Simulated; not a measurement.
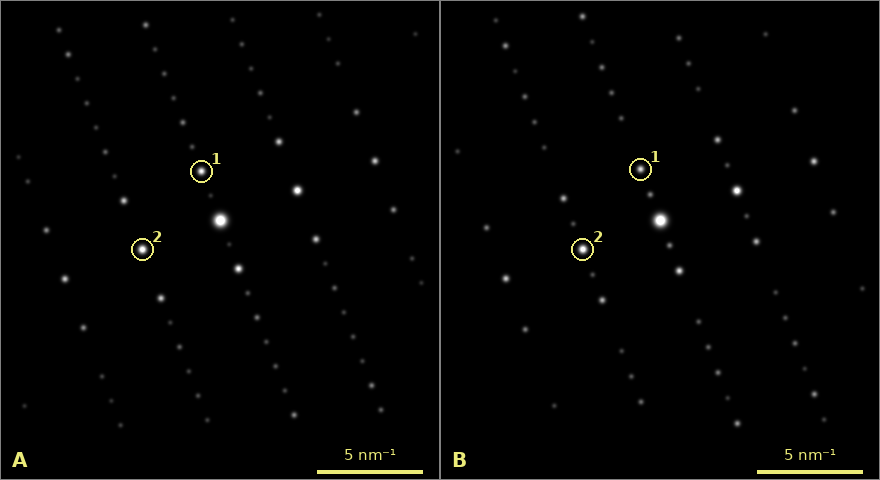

Kinematic electron diffraction patterns (200 kV, B = 0.5 Å², same scale) along [110] of the run's own cell, for the start and the end of one relaxation of Na4BeAs2 with the program, DFT, PAW plane waves, r2scan. k mesh 6×6×6. The start is a generated model structure, and the relaxation ends in the nearest stationary point of its symmetry, not necessarily the ground state. Spot 1 is 0 0 -2 and spot 2 is -1 1 0 in both.

Start structure:

```
Be Na As
1.0
     2.53090    4.38365    0.00000
    -2.53090    4.38365    0.00000
     0.00000   -2.92243    7.66306
Be Na As
1 4 2
Direct
  0.00000 0.00000 0.00000
  0.37615 0.37615 0.12845
  0.62385 0.62385 0.87155
  0.20833 0.20833 0.62499
  0.79167 0.79167 0.37501
  0.07985 0.07985 0.23955
  0.92015 0.92015 0.76045
```

### Which pattern belongs to the start structure, and which to the relaxed one?

B is the start: its cell gives d(1) = 3.832 Å, d(2) = 2.531 Å and an angle of 90.0°. A is the relaxed structure, with d(1) = 3.998 Å (+4.4 %), d(2) = 2.515 Å (-0.6 %) and 90.0°.

### What did the relaxation do to the structure and the energy?

The volume changed by +3.0 % to 25.02 Å³ an atom; with the mean shift removed, the atoms moved by up to 0.26 Å relative to the cell; the space group stayed R-3m (No. 166); the free energy fell by 120 meV an atom. Relaxed cell: a = 5.029 Å, b = 5.029 Å, c = 8.507 Å, α = 107.19°, β = 107.19°, γ = 60.00°.

Time and hardware: the run behind this (7 atoms in its input) took 1.8 min of wall time on 2 threads (processor not recorded). The command was `dft run input.yaml --threads 2 --pin off --max-ram 3584MiB --backend cpu --events-out ev --progress --plain --runs-dir out`. The program was a development build.
